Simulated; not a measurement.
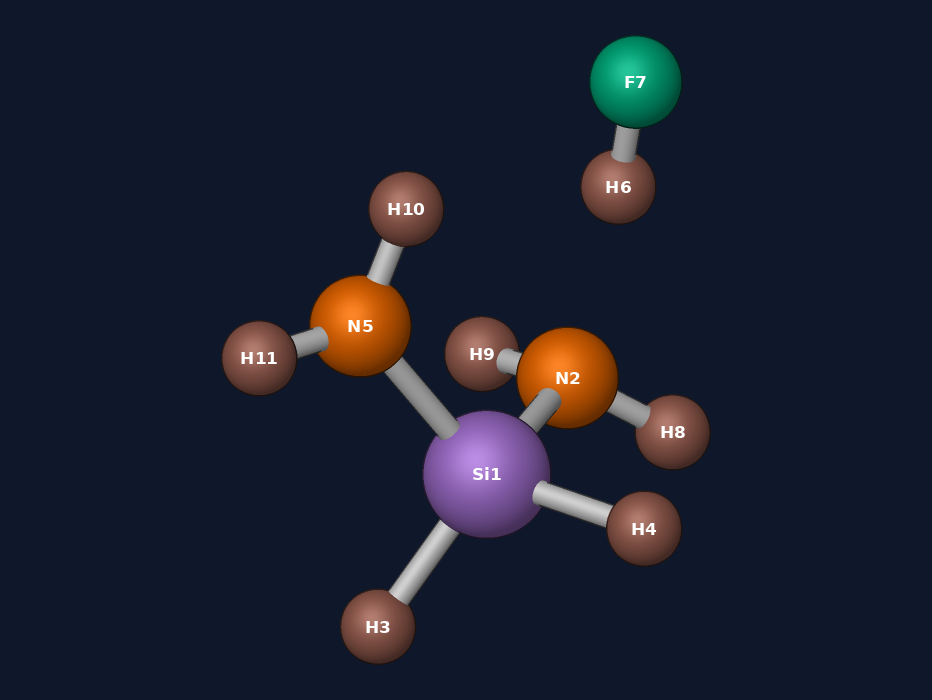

The questions are on Mulliken charges. The computed structure is the end point of a PBE0-D4/def2-TZVP optimisation. Method: RKS PBE0-D4/def2-TZVP.

List the Mulliken charges.

| atom | value (e) |
| --- | --- |
| Si1 | 0.42 |
| N2 | −0.68 |
| H3 | −0.04 |
| H4 | −0.05 |
| N5 | −0.63 |
| H6 | 0.41 |
| F7 | −0.46 |
| H8 | 0.26 |
| H9 | 0.26 |
| H10 | 0.26 |
| H11 | 0.24 |

Mulliken values depend strongly on the basis set and can even reverse the polarity of a bond.

Time and hardware: the PBE0-D4/def2-TZVP run behind this (11 atoms in its input) took 30 s on 4 threads of Arm Neoverse V1. The host was shared with other jobs. The program was a development build.
